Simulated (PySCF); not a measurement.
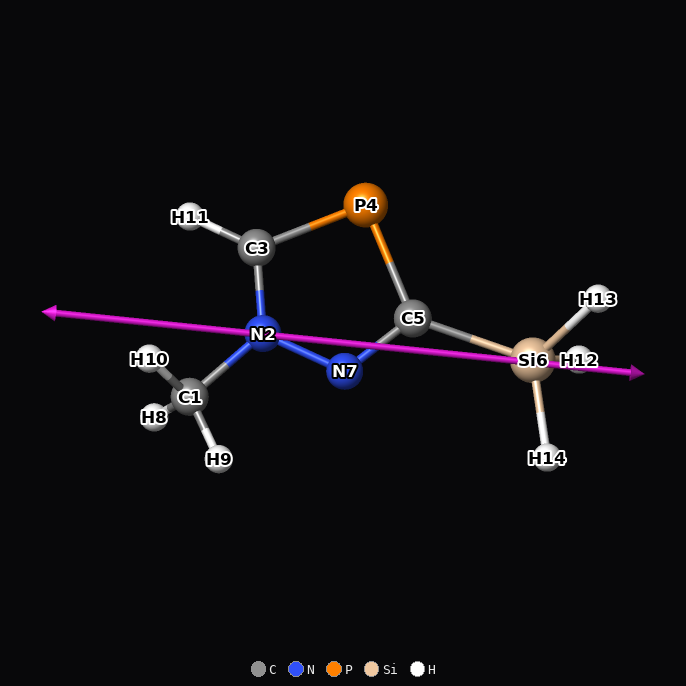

The double arrow shows the direction of the transition dipole to excited singlet state 4 (its length means nothing). Geometry: a distorted geometry made from a computed GFN2-xTB structure, not a minimum. Level of theory: TDDFT ωB97X-D/def2-SVPD, vertical, gas phase, core orbitals frozen in the response (PySCF 2.14.0).

How is the transition polarised?

Answer. Close to the long direction C1···Si6.

Give its energy, strength and character.

Answer. 5.50 eV (225 nm), oscillator strength 0.11, mainly HOMO → LUMO+1 (weight 0.85); transition dipole 2.25 D.

The TDDFT wB97X-D/def2-SVPD run behind this (14 atoms in its input) needed 83 s of wall time on one thread (processor not recorded).
